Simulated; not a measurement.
Run report: GeS₃ (charge −1), single-point calculation

The run: single-point calculation of GeS₃, charge −1, multiplicity 2. Method and program: UKS RPBE-d4/def2-TZVPPP.

The geometry comes from this level: PBE0-D4/def2-SVPD.

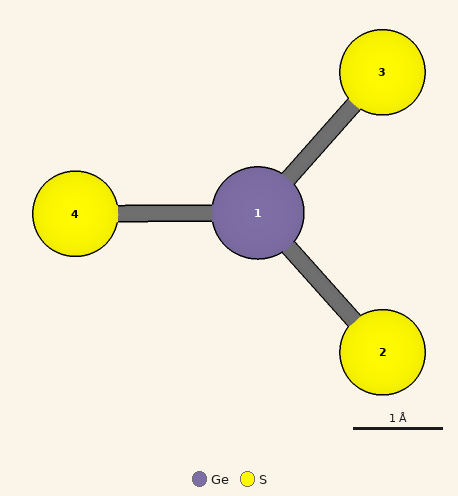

*The structure (ball-and-stick view, seen on its broad side; atoms are numbered from 1 in the order of the input). Sticks mark near contacts.*

Bond lengths as drawn: Ge–S 2.07 to 2.14 Å.

Input file
```yaml
crystal:
  periodic: [false, false, false]
  atoms:
    - {symbol: Ge, position_ang: [-0.118363, -0.105471, -0.104284]}
    - {symbol: S, position_ang: [-0.310734, 0.713380, 1.862474]}
    - {symbol: S, position_ang: [1.840305, 0.650509, -0.513650]}
    - {symbol: S, position_ang: [-1.411207, -1.258417, -1.244540]}
basis:
  gaussian: {orbitals: def2-TZVPPP}
total_charge: -1
magnetization: {spin_polarized: true, initial_magnetization: 1}
hamiltonian: {xc: {name: RPBE}, dispersion: d4}
scf: {omitted_lower_state_checks: [starts]}
output: {forces: true}
```

Run as:
```bash
dft run in.yaml --threads 4 --pin off --events-out ev --progress --plain --max-ram 3916MiB
```

Output
```
Error: [file] can't be read: No such file or directory (os error 2)
```

Outcome

| quantity | value |
| --- | --- |
| outcome | refused by the program |
| hardware | 4 threads of Arm Neoverse V1, 23 GiB of memory available, shared host |

What went wrong

A setting was made wrong on purpose: basis. The program refused the input: “[file] can't be read: No such file or directory (os error 2)”

Cost: the run behind this (4 atoms in its input) lasted 0.05 s of wall time on 4 threads of Arm Neoverse V1. The machine was shared, so the time is rough. The program was a development build.
